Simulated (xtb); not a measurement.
# C3H7B (SMILES BC(=C)C): levels of theory compared

Aim: a comparison of 3 runs (GFN2-xTB, GFN0-xTB, GFN1-xTB) of C3H7B. 

Program for the calculation: xtb 6.7.1.

3 further runs of the same task are left out: 1 that didn't finish, 2 set aside as unsound or not needed.

## (1) The system as given

The species is C3H7B (11 atoms), meant as a singlet with charge 0. SMILES: `BC(=C)C`. The shape was relaxed beforehand at GFN2-xTB.

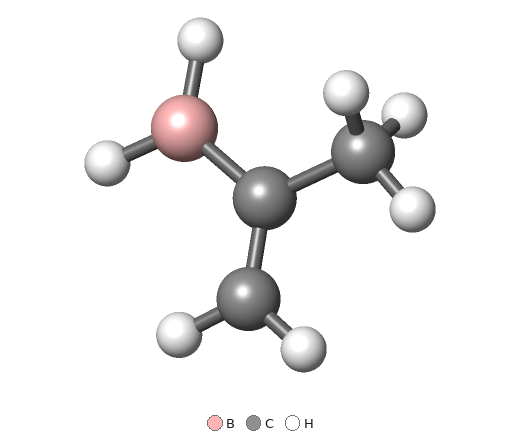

The structure, seen from a chosen angle (boron pink, carbon grey, hydrogen white).

## (2) Energy and gradient at GFN2-xTB (run 1)

Contents of struc.xyz:

```xyz
11

B     -0.577990     1.390800     0.484380
C      0.009400    -0.008130     0.172440
C      0.363750    -0.846950     1.153290
C      0.181590    -0.434390    -1.261160
H     -0.900370     2.105170    -0.383980
H     -0.699680     1.735540     1.594740
H      0.771270    -1.829480     0.959320
H      0.256530    -0.578930     2.191120
H     -0.779370    -0.414090    -1.773010
H      0.841680     0.260410    -1.778560
H      0.598490    -1.436960    -1.338080
```

Run with:

```sh
$ xtb --json -c 0 --grad --gfn 2 -- struc.xyz > out.txt 2> xtb.err
```

Log:

```text
* xtb version 6.7.1
[...]
          :  # basis functions                  23          :
[...]
          :  # electrons                        22          :
[...]
          :  Hamiltonian                  GFN2-xTB          :
[...]
          :  net charge                          0          :
          :  unpaired electrons                  0          :
[...]
   *** convergence criteria satisfied after 13 iterations ***
[...]
         ::                     SUMMARY                     ::
         :::::::::::::::::::::::::::::::::::::::::::::::::::::
         :: total energy             -11.175926524314 Eh    ::
         :: gradient norm              0.000169776760 Eh/a0 ::
         :: HOMO-LUMO gap              3.468665960977 eV    ::
         ::.................................................::
         :: SCC energy               -11.364455678302 Eh    ::
         :: -> isotropic ES            0.019529879733 Eh    ::
         :: -> anisotropic ES          0.005760293441 Eh    ::
         :: -> anisotropic XC          0.007038380331 Eh    ::
         :: -> dispersion             -0.004980841845 Eh    ::
         :: repulsion energy           0.188529153988 Eh    ::
         :: add. restraining           0.000000000000 Eh    ::
         :: total charge              -0.000000000000 e     ::
         :::::::::::::::::::::::::::::::::::::::::::::::::::::
[...]
        11        2.0000           -0.4031736             -10.9709 (HOMO)
        12                         -0.2757025              -7.5022 (LUMO)
[...]
     #   Z          covCN         q      C6AA      α(0)
     1   5 B        2.786     0.228    17.897     7.072
     2   6 C        2.859    -0.054    29.343     8.879
     3   6 C        2.844    -0.075    29.870     8.957
     4   6 C        3.759    -0.109    22.627     6.782
     5   1 H        0.939    -0.093     5.327     3.609
     6   1 H        0.939    -0.094     5.357     3.618
     7   1 H        0.925     0.036     2.502     2.474
     8   1 H        0.926     0.041     2.437     2.441
     9   1 H        0.925     0.043     2.406     2.426
    10   1 H        0.925     0.043     2.409     2.427
    11   1 H        0.925     0.035     2.521     2.483
[...]
     #   Z sym  total        # sym  WBO       # sym  WBO       # sym  WBO
 ---------------------------------------------------------------------------
     1   5 B    3.189 --     2 C    1.073     5 H    0.982     6 H    0.980
                             3 C    0.125
     2   6 C    3.962 --     3 C    1.853     1 B    1.073     4 C    1.026
     3   6 C    3.989 --     2 C    1.853     8 H    0.977     7 H    0.974
                             1 B    0.125
     4   6 C    3.997 --     2 C    1.026    11 H    0.985     9 H    0.973
                            10 H    0.973
     5   1 H    0.991 --     1 B    0.982
     6   1 H    0.991 --     1 B    0.980
     7   1 H    0.999 --     3 C    0.974
     8   1 H    0.998 --     3 C    0.977
     9   1 H    0.998 --     4 C    0.973
    10   1 H    0.998 --     4 C    0.973
[...]
molecular dipole:
                 x           y           z       tot (Debye)
 q only:        0.061      -0.147      -0.073
   full:        0.118      -0.288      -0.103       0.834
molecular quadrupole (traceless):
[...]
          | TOTAL ENERGY              -11.175926524314 Eh   |
          | GRADIENT NORM               0.000169776760 Eh/α |
          | HOMO-LUMO GAP               3.468665960977 eV   |
           -------------------------------------------------
[...]
```

Standard error:

```text
normal termination of xtb
```

It took 0.025 s on 1 thread of AMD EPYC 9R45 (Zen 5), shared host.

## (3) Energy and forces at GFN0-xTB (run 2)

Contents of .CHRG:

```
0
```

Contents of .UHF:

```
0
```

Contents of mol.xyz:

```xyz
11
start
B     -0.577990     1.390800     0.484380
C      0.009400    -0.008130     0.172440
C      0.363750    -0.846950     1.153290
C      0.181590    -0.434390    -1.261160
H     -0.900370     2.105170    -0.383980
H     -0.699680     1.735540     1.594740
H      0.771270    -1.829480     0.959320
H      0.256530    -0.578930     2.191120
H     -0.779370    -0.414090    -1.773010
H      0.841680     0.260410    -1.778560
H      0.598490    -1.436960    -1.338080
```

Run with:

```sh
$ xtb mol.xyz --grad --gfn 0 --parallel 1 | tee mol.out
```

Log:

```text
* xtb version 6.7.1
[...]
          :  # basis functions                  30          :
[...]
          :  # electrons                        22          :
[...]
 Zeroth order Hamiltonian       ...        0 min,  0.000 sec ( 13.193%)
[...]
         ::                     SUMMARY                     ::
         :::::::::::::::::::::::::::::::::::::::::::::::::::::
         :: total energy             -11.537715178094 Eh    ::
         :: gradient norm              0.025110425920 Eh/a0 ::
         :: HOMO-LUMO gap              3.951121760522 eV    ::
         ::.................................................::
         :: H0 energy                -11.710449161742 Eh    ::
         :: repulsion energy           0.204267757580 Eh    ::
         :: electrostat energy        -0.016331170337 Eh    ::
         :: -> Gsolv                   0.000000000000 Eh    ::
         ::    -> Gsasa                0.000000000000 Eh    ::
         ::    -> Gshift               0.000000000000 Eh    ::
         :: dispersion energy         -0.002311053519 Eh    ::
         :: short-range corr.         -0.012891550076 Eh    ::
         :: add. restraining           0.000000000000 Eh    ::
         :: total charge              -0.000000000000 e     ::
         :::::::::::::::::::::::::::::::::::::::::::::::::::::
[...]
        11        2.0000           -0.4431723             -12.0593 (HOMO)
        12                         -0.2979713              -8.1082 (LUMO)
[...]
     #   Z          covCN         q      C6AA      α(0)
     1   5 B        2.786    -0.137    40.912    10.428
     2   6 C        2.859     0.105    27.077     8.502
     3   6 C        2.844    -0.389    41.496    10.524
     4   6 C        3.759    -0.353    31.359     8.079
     5   1 H        0.939     0.065     2.143     2.289
     6   1 H        0.939     0.068     2.108     2.270
     7   1 H        0.925     0.148     1.404     1.853
     8   1 H        0.926     0.148     1.405     1.854
     9   1 H        0.925     0.113     1.667     2.019
    10   1 H        0.925     0.113     1.667     2.019
    11   1 H        0.925     0.118     1.630     1.997
[...]
     #   Z sym  total        # sym  WBO       # sym  WBO       # sym  WBO
 ---------------------------------------------------------------------------
     1   5 B    2.846 --     2 C    0.961     5 H    0.890     6 H    0.889
     2   6 C    3.881 --     3 C    1.916     4 C    1.023     1 B    0.961
     3   6 C    3.989 --     2 C    1.916     8 H    0.976     7 H    0.973
     4   6 C    3.979 --     2 C    1.023    11 H    0.978     9 H    0.970
                            10 H    0.970
     5   1 H    0.885 --     1 B    0.890
     6   1 H    0.884 --     1 B    0.889
     7   1 H    0.984 --     3 C    0.973
     8   1 H    0.988 --     3 C    0.976
     9   1 H    0.987 --     4 C    0.970
    10   1 H    0.987 --     4 C    0.970
    11   1 H    0.976 --     4 C    0.978
 ---------------------------------------------------------------------------
[...]
          | TOTAL ENERGY              -11.537715178094 Eh   |
          | GRADIENT NORM               0.025110425920 Eh/α |
          | HOMO-LUMO GAP               3.951121760522 eV   |
           -------------------------------------------------
[...]
```

Standard error:

```text
normal termination of xtb
```

It took 0.021 s on 1 thread of AMD EPYC 9R45 (Zen 5), shared host.

## (4) Energy and gradient at GFN1-xTB (run 3)

.CHRG is that of step 3.

.UHF is that of step 3.

Contents of coord:

```
$coord
     -1.092242802772      2.628231094130      0.915345540246  b
      0.017763425571     -0.015363473393      0.325864372930  c
      0.687387877833     -1.600503541252      2.179402242270  c
      0.343155366971     -0.820878131276     -2.383246999333  c
     -1.701452710829      3.978194745778     -0.725617037334  h
     -1.322203574878      3.279695278333      3.013621839986  h
      1.457489068140     -3.457216150480      1.812852065876  h
      0.484771442750     -1.094019145330      4.140616706190  h
     -1.472795849750     -0.782516690946     -3.350503316223  h
      1.590544684575      0.492103580114     -3.360991296214  h
      1.130982188327     -2.715460852042     -2.528604732839  h
$end
```

Run with:

```sh
$ xtb coord --grad --json --gfn 1 > xtb.out
```

Log:

```text
* xtb version 6.7.1
[...]
          :  # basis functions                  30          :
[...]
          :  # electrons                        22          :
[...]
          :  Hamiltonian                  GFN1-xTB          :
[...]
          :  net charge                          0          :
          :  unpaired electrons                  0          :
[...]
   *** convergence criteria satisfied after 9 iterations ***
[...]
         ::                     SUMMARY                     ::
         :::::::::::::::::::::::::::::::::::::::::::::::::::::
         :: total energy             -11.453093202813 Eh    ::
         :: gradient norm              0.017774937716 Eh/a0 ::
         :: HOMO-LUMO gap              3.668958073490 eV    ::
         ::.................................................::
         :: SCC energy               -11.640863699431 Eh    ::
         :: -> electrostatic           0.001752500636 Eh    ::
         :: repulsion energy           0.190839321516 Eh    ::
         :: dispersion energy         -0.003068824899 Eh    ::
         :: halogen bond corr.         0.000000000000 Eh    ::
         :: add. restraining           0.000000000000 Eh    ::
         :: total charge               0.000000000000 e     ::
         :::::::::::::::::::::::::::::::::::::::::::::::::::::
[...]
        11        2.0000           -0.4439011             -12.0792 (HOMO)
        12                         -0.3090693              -8.4102 (LUMO)
[...]
     #   Z sym  total        # sym  WBO       # sym  WBO       # sym  WBO
 ---------------------------------------------------------------------------
     1   5 b    3.181 --     2 c    1.084     5 h    0.973     6 h    0.971
                             3 c    0.124
     2   6 c    3.969 --     3 c    1.853     1 b    1.084     4 c    1.021
     3   6 c    3.993 --     2 c    1.853     8 h    0.979     7 h    0.978
                             1 b    0.124
     4   6 c    3.997 --     2 c    1.021    11 h    0.985     9 h    0.975
                            10 h    0.975
     5   1 h    0.997 --     1 b    0.973
     6   1 h    0.997 --     1 b    0.971
     7   1 h    1.006 --     3 c    0.978
     8   1 h    1.008 --     3 c    0.979
     9   1 h    1.007 --     4 c    0.975
    10   1 h    1.007 --     4 c    0.975
[...]
          | TOTAL ENERGY              -11.453093202813 Eh   |
          | GRADIENT NORM               0.017774937716 Eh/α |
          | HOMO-LUMO GAP               3.668958073490 eV   |
           -------------------------------------------------
[...]
```

Standard error:

```text
normal termination of xtb
```

Run time: 0.021 s. Hardware: 1 thread of AMD EPYC 9R45 (Zen 5), shared host.

## (5) The series

```
run     level  energy (Eh)  dipole moment (D)  HOMO energy (eV)  LUMO energy (eV)  wall time
  1  GFN2-xTB   -11.175927               0.83            -10.97             -7.50    0.025 s
  2  GFN0-xTB   -11.537715               0.61            -12.06             -8.11    0.021 s
  3  GFN1-xTB   -11.453093               1.06            -12.08             -8.41    0.021 s
```

## (6) What came out

| quantity | value |
| --- | --- |
| run 3: total energy | -11.45309 Eh |
| run 3: dipole moment | 1.06 D |
| run 3: HOMO energy | -12.08 eV |
| run 3: LUMO energy | -8.41 eV |
| run 3: HOMO–LUMO gap | 3.67 eV |
| run 3: dispersion energy | -8.06 kJ/mol |
| run 3: largest force on an atom | 0.630 eV/Å |

The dipole moment (its size) runs from 0.61 D (GFN0-xTB) to 1.06 D (GFN1-xTB). The HOMO–LUMO gap runs from 3.47 eV (GFN2-xTB) to 3.95 eV (GFN0-xTB). Force-field and semi-empirical energies have zeros of their own, so their totals don't compare. All runs together took 0.067 s, the longest 0.025 s.
